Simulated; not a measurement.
# MgCdSe2: single-point calculation (part 1 of 2)

The run: single-point calculation of MgCdSe2 (R-3m, 4 atoms in the cell). Method and program: DFT, HSE06, plane waves, PAW, no spin polarisation (unnamed code).

The structure was built on a prototype by a generator; it need not be a known phase. The geometry comes from this level: r2SCAN.

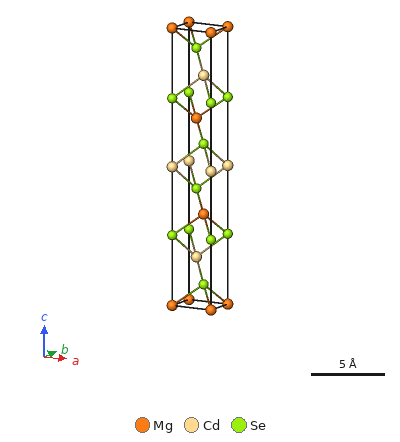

**Figure 1.** The structure as given in the input (ball-and-stick view of the cell 3 times as large as that of the calculation, set on its symmetry axes, seen slightly off an axis). Near neighbours in the crystal (not all of them lie inside the picture): Mg has 6 Se at 2.76 Å; Cd has 6 Se at 2.83 Å; Se has 3 Cd at 2.83 Å and 3 Mg at 2.76 Å.

**Key numbers**

- outcome: converged
- space group (tolerance 0.01 Å): R-3m (166)
- electrons treated: 62
- free energy: −21127.0687 eV
- Fermi energy: 8.522 eV
- gap on the k-point mesh: 1.46 eV
- pressure: 0.05 GPa
- largest force (length of the vector): 0.036 eV/Å
- hardware: 4 threads of Arm Neoverse N1, 98 GiB of memory available, shared host
- wall time: 2 min (CPU time 7.2 min)
- peak memory: 1.7 GiB

The program warns: the exchange loop's threshold is looser than advised for the stress; the SCF threshold is looser than advised for the printed stress.

**The input**
```yaml
crystal:
  lattice:
    - [1.9756470079, 1.1406403318, 6.4511070703]
    - [-1.9756470079, 1.1406403318, 6.4511070703]
    - [0.0, -2.2812806636, 6.4511070703]
  atoms:
    - { symbol: Mg, position: [1.0, 0.0, 0.0] }
    - { symbol: Cd, position: [0.5, 0.5, 0.5] }
    - { symbol: Se, position: [0.2533357354, 0.2533357354, 0.2533357354] }
    - { symbol: Se, position: [0.7466642646, 0.7466642646, 0.7466642646] }
kpoints:
  mp_grid: { grid: [4, 4, 4] }
  band_path:
    path:
      - [0.0, 0.0, 0.0]
      - [0.5, 0.5, 0.5]
      - [0.8124914151, 0.1875085849, 0.5]
      - [0.5, -0.1875085849, 0.1875085849]
      - [0.5, 0.0, 0.0]
      - [0.3437542925, -0.3437542925, 0.0]
      - [0.6562457075, 0.0, 0.3437542925]
      - [0.5, 0.0, 0.5]
      - [0.411458, 0.484375, 0.484375]
      - [0.0, 0.5, 0.5]
    npoints: 1
hamiltonian:
  xc: hse06
scf:
  occupations: { method: fixed }
  n_extra_bands: 5
output:
  forces: true
  stress: true
  eigenvalues: true
  write_density: true
  write_potential: true
  elf: true
  volumetric_format: npy
```

Launched with:
```bash
dft run input.yaml --threads 4 --pin off --max-ram 3686MiB --backend cpu --events-out ev --progress --plain --runs-dir out
```

**What the program printed**
```
Warning: output.stress: scf.convergence.dr2_threshold = 1e-7 eV (the SCF's general default) is looser than the 4e-10 eV advised for a printed stress (1e-10 eV for each atom of the cell: 4). What an SCF threshold leaves in a stress goes as its square root, and in the free energy as the threshold itself, and one threshold admits the most on a small cell: of the crystals measured, under no hybrid functional and no lock of the moments, on runs that ended without the residual-converged pass, on stresses that held no estimate of that error, the worst erred by over 100 MPa in a component at 1e-7 eV an atom and by under 5 at 1e-10. Set scf.convergence.dr2_threshold to 4e-10 eV or tighter. The threshold is an SCF's pass mark: one that does not reach it within its budget of iterations ends unconverged, or closes short of it on a stop that the run arms, and scf.convergence.dr2_threshold's page says what that costs each kind of run
Warning: output.stress: scf.exx.energy_threshold = 1e-6 eV is looser than the 4e-8 eV advised for a stress under a hybrid functional (1e-8 eV for each atom of the cell: 4). Every SCF of the exchange loop can meet its threshold on dr2 while the loop round them stops early: no threshold on dr2 bounds what that leaves in the stress. Set scf.exx.energy_threshold to 4e-8 eV or tighter. The threshold is the loop's pass mark: a loop that does not reach it within its budget of cycles ends unconverged, and scf.exx.energy_threshold's page has the law
basis.fft_grid_basis auto: the FFT boxes are laid along the combinations [[1, -1, 0], [0, 1, 0], [0, -1, 1]] of the cell's own vectors, 3.951, 6.843 and 3.951 Å long. The dense box has 27×48×27 points. Along the cell's own vectors, as sized, it would have 48×48×48, 3.16 times as many. Of the 12 symmetry operations that the crystal satisfies within crystal.symmetry.tolerance (time reversal apart; of a slab, those that keep its plane) the dense box along the cell's own vectors carries 12, and the one as laid loses 8 of those. basis.fft_grid_basis: typed keeps the cell's own vectors: state it where this run's energies or levels are differenced outside the engine with another run's, or held beside a run that keeps those vectors. Those combinations have planes normal to reciprocal vector 3, as the cell's own vectors have. Each planar average written beside output.write_density, output.write_potential has a row for each plane of the box: 27. The volumetric files lie along those combinations, not along the cell's own vectors: a cube or XSF file states them, and fields.json those of NumPy files.
scf.n_extra_bands = 5 over 31 filled bands (N_el = 62.0): the run solves 36 bands
Engine: dft, aarch64-unknown-linux-gnu
Pseudopotentials: kind: paw
Pseudopotential: Mg, paw, valence charge 10, recommended cutoff 420 eV (normal), Mg.paw
Pseudopotential: Cd, paw, valence charge 20, recommended cutoff 420 eV (normal), Cd.paw
Pseudopotential: Se, paw, valence charge 16, recommended cutoff 420 eV (normal), Se.paw
Functional definition: HSE06
  parameter a = 0.25
  parameter omega = 0.11/bohr
  exchange = pbe_x - a*pbe_x_sr(omega) + a*exact_x_sr(omega)
  correlation = pbe_c
davidson cushion auto → on  (no smearing: the cushion is to keep the highest requested band from converging to the state above it; pin scf.eigensolver.cushion to override)
Crystal: 4 atoms, lattice volume = 87.226 Å³
Basis set: ecut = 420 eV, 1731 PW (Γ), FFT grids on a1−a2, a2, −a2+a3, exchange–correlation on 54×96×54 points (8 copies of the dense FFT grid, shifted against one another)
Bands: 36, of which v1, the nominal top of the filled ones, is band 31 counted from 1 (30 counted from 0)
Symmetry: 12 space group operations
Space group: R-3m (ITA 166), of the structure as read, at distance tolerance 4.4e-5 Å
k-points: 13 of 64
Non-local potential: Mg, projectors of the file, l = 0: 3, l = 1: 2, l = 2: 1
Non-local potential: Cd, projectors of the file, l = 0: 3, l = 1: 2, l = 2: 2, l = 3: 1
Non-local potential: Se, projectors of the file, l = 0: 2, l = 1: 2, l = 2: 3, l = 3: 1
PAW form: soft (Blöchl's): semilocal exchange-correlation on the pseudo side does not see the compensation charge
PAW frozen core: Mg, regenerated for the run's functional, and the local potential with it (the file was generated under x = pbe(κ = 0.804, μ = 0.2195149727645171), c = pbe(β = 0.06672455060314922))
PAW frozen core: Cd, regenerated for the run's functional, and the local potential with it (the file was generated under x = pbe(κ = 0.804, μ = 0.2195149727645171), c = pbe(β = 0.06672455060314922))
PAW frozen core: Se, regenerated for the run's functional, and the local potential with it (the file was generated under x = pbe(κ = 0.804, μ = 0.2195149727645171), c = pbe(β = 0.06672455060314922))
PAW one-centre angular grid: Mg, 110 points (default); XC on 96 Gauss nodes
PAW one-centre angular grid: Cd, 590 points (default); XC on 64 Gauss nodes
PAW one-centre angular grid: Se, 590 points (default); XC on 64 Gauss nodes
Initial density: superposition of atomic densities (neutral atoms: chi_scale 0, normalization atom), corrected by the library's trained network
Initial wavefunctions: pseudopotential atomic-orbital guess
Functional: x = pbe(κ = 0.804, μ = 0.2195149727645171), c = pbe(β = 0.06672455060314922), warm-up for x = pbe(κ = 0.804, μ = 0.2195149727645171) + 0.25 (exact − pbe) at short range (hse, ω = 0.20786987370883472 Å⁻¹), c = pbe(β = 0.06672455060314922); HSE06 as pw.x's `hse` composes it (authors' and Libxc's form: `xc: wpbeh`)
SCF iter   1: F=—  HF=-21119.699696 eV  |F-HF|=—  |Δ(HF+E_count)|=         —  Δρ=1.12e-3  dr2=1.09e-3  ethr=1.77e-3  ⟨swp⟩=9.2  Hψ=1968  notcnv=0
preconditioner: auto → none  [insulator: Δε(μ)=0.612 eV  Ē_g=10.877 eV  n_scr=28 (ndim 8)  ℏωp=20.3 eV  f_vac=0.010]
SCF iter   2: F=—  HF=-21119.699780 eV  |F-HF|=—  |Δ(HF+E_count)|=   8.44e-5  Δρ=4.30e-4  dr2=1.14e-4  ethr=1.76e-6  ⟨swp⟩=5.1  Hψ=1711  notcnv=0
SCF iter   3: F=-21119.699819 eV  HF=-21119.699813 eV  |F-HF|=6.07e-6  |Δ(HF+E_count)|=   3.29e-5  Δρ=1.81e-4  dr2=2.47e-5  ethr=1.83e-7  ⟨swp⟩=3.0  Hψ=1248  notcnv=0
SCF 1 stopped early in 3 iterations: F = -21119.699819 eV  dr2 = 2.47e-5
  greatest PAW one-centre occupation: 1.000 electrons in one spin orbital (limit 2), on the Cd atom at site 1 (counted from 0), in its partial waves of l = 0
Initial density: handed on by an earlier stage of this run
Initial wavefunctions: those handed on with the density
Functional: x = pbe(κ = 0.804, μ = 0.2195149727645171) + 0.25 (exact − pbe) at short range (hse, ω = 0.20786987370883472 Å⁻¹), c = pbe(β = 0.06672455060314922); HSE06 as pw.x's `hse` composes it (authors' and Libxc's form: `xc: wpbeh`)
Exchange kernel: α = 0.2500, screened, ω = 0.2079 Å⁻¹, Wigner–Seitz truncation, v(0) = 1034.8710 eV·Å³, q-mesh 4×4×4, nearest image of the exchange supercell L = 15.81 Å, pair-density grid 24×45×24, without the augmentation charges, whose exchange is taken in its separable form by FFT convolution over the k-point mesh (the finest that the files' search goes to), smooth part of the exact exchange by density-matrix convolution
Frozen-core exchange: fock
SCF iter   1: F=—  HF=-21127.068278 eV  |F-HF|=—  |Δ(HF+E_count)|=         —  Δρ=5.78e-3  dr2=2.15e-2  ethr=3.99e-7  ⟨swp⟩=7.6  Hψ=2298  notcnv=0
preconditioner: auto → none  [insulator: Δε(μ)=1.435 eV  Ē_g=12.637 eV  n_scr=28 (ndim 8)  ℏωp=20.3 eV  f_vac=0.010]
SCF iter   2: F=—  HF=-21127.054127 eV  |F-HF|=—  |Δ(HF+E_count)|=   1.42e-2  Δρ=2.39e-3  dr2=3.36e-3  ethr=3.99e-7  ⟨swp⟩=4.0  Hψ=1871  notcnv=0
SCF iter   3: F=—  HF=-21127.068488 eV  |F-HF|=—  |Δ(HF+E_count)|=   1.44e-2  Δρ=1.50e-3  dr2=1.31e-3  ethr=3.99e-7  ⟨swp⟩=4.0  Hψ=1844  notcnv=0
SCF iter   4: F=—  HF=-21127.068234 eV  |F-HF|=—  |Δ(HF+E_count)|=   2.54e-4  Δρ=4.78e-4  dr2=1.77e-4  ethr=3.99e-7  ⟨swp⟩=3.2  Hψ=1487  notcnv=0
SCF iter   5: F=—  HF=-21127.068256 eV  |F-HF|=—  |Δ(HF+E_count)|=   2.27e-5  Δρ=1.84e-4  dr2=1.87e-4  ethr=2.12e-7  ⟨swp⟩=4.2  Hψ=1241  notcnv=0
iter 6 solved again at ethr=2.01e-10 eV; its pass at ethr=2.12e-7 eV (dr2=1.25e-7 eV) is discarded
SCF iter   6: F=—  HF=-21127.068219 eV  |F-HF|=—  |Δ(HF+E_count)|=   3.75e-5  Δρ=1.70e-5  dr2=3.46e-5  ethr=2.01e-10  ⟨swp⟩=4.3  Hψ=2812  notcnv=0
SCF iter   7: F=—  HF=-21127.068476 eV  |F-HF|=—  |Δ(HF+E_count)|=   2.57e-4  Δρ=1.23e-4  dr2=1.77e-5  ethr=2.01e-10  ⟨swp⟩=5.5  Hψ=2060  notcnv=0
SCF iter   8: F=-21127.068470 eV  HF=-21127.068470 eV  |F-HF|=3.41e-7  |Δ(HF+E_count)|=   5.80e-6  Δρ=1.26e-5  dr2=9.06e-7  ethr=2.01e-10  ⟨swp⟩=4.4  Hψ=1864  notcnv=0
SCF 2 stopped early in 8 iterations: F = -21127.068470 eV  dr2 = 9.06e-7
  Residual-converged pass: ⟨swp⟩=2.0  Hψ=728  notcnv=0  max |occ|·‖R‖ = 5.7e-6 eV (tolerance 6.7e-6 eV)  dr2=9.06e-7  dr2_onsite=5.93e-8  max |Δocc| = 0.0e0
  greatest PAW one-centre occupation: 1.001 electrons in one spin orbital (limit 2), on the Cd atom at site 1 (counted from 0), in its partial waves of l = 1
hybrid outer 1: dexx = +1.672e-2 eV, tail = 1.21e-4 eV
Exchange kernel: α = 0.2500, screened, ω = 0.2079 Å⁻¹, Wigner–Seitz truncation, v(0) = 1034.8710 eV·Å³, q-mesh 4×4×4, nearest image of the exchange supercell L = 15.81 Å, pair-density grid 24×45×24, without the augmentation charges, whose exchange is taken in its separable form by FFT convolution over the k-point mesh (the finest that the files' search goes to), smooth part of the exact exchange by density-matrix convolution
Frozen-core exchange: fock
SCF iter   1: F=—  HF=-21127.068738 eV  |F-HF|=—  |Δ(HF+E_count)|=         —  Δρ=4.91e-5  dr2=9.06e-7  ethr=9.76e-7  ⟨swp⟩=2.8  Hψ=1058  notcnv=0
preconditioner: auto → none  [insulator: Δε(μ)=1.461 eV  Ē_g=12.618 eV  n_scr=28 (ndim 8)  ℏωp=20.3 eV  f_vac=0.010]
SCF iter   2: F=—  HF=-21127.068738 eV  |F-HF|=—  |Δ(HF+E_count)|=   8.33e-7  Δρ=2.07e-5  dr2=2.05e-7  ethr=1.31e-9  ⟨swp⟩=4.0  Hψ=1750  notcnv=0
SCF iter   3: F=—  HF=-21127.068738 eV  |F-HF|=—  |Δ(HF+E_count)|=   1.77e-8  Δρ=7.81e-6  dr2=8.93e-8  ethr=1.78e-10  ⟨swp⟩=3.0  Hψ=1376  notcnv=0
SCF iter   4: F=—  HF=-21127.068739 eV  |F-HF|=—  |Δ(HF+E_count)|=   4.81e-7  Δρ=4.30e-6  dr2=1.12e-8  ethr=2.61e-11  ⟨swp⟩=4.8  Hψ=1774  notcnv=0  defer=1
SCF iter   5: F=-21127.068739 eV  HF=-21127.068739 eV  |F-HF|=1.08e-9  |Δ(HF+E_count)|=   4.20e-9  Δρ=9.99e-7  dr2=1.02e-9  ethr=1.34e-11  ⟨swp⟩=4.0  Hψ=1369  notcnv=0
SCF 3 converged in 5 iterations: F = -21127.068739 eV  dr2 = 1.02e-9
  Residual-converged pass: ⟨swp⟩=3.0  Hψ=1030  notcnv=0  max |occ|·‖R‖ = 6.2e-7 eV (tolerance 6.3e-7 eV)  dr2=1.02e-9  dr2_onsite=7.87e-10  max |Δocc| = 0.0e0
```
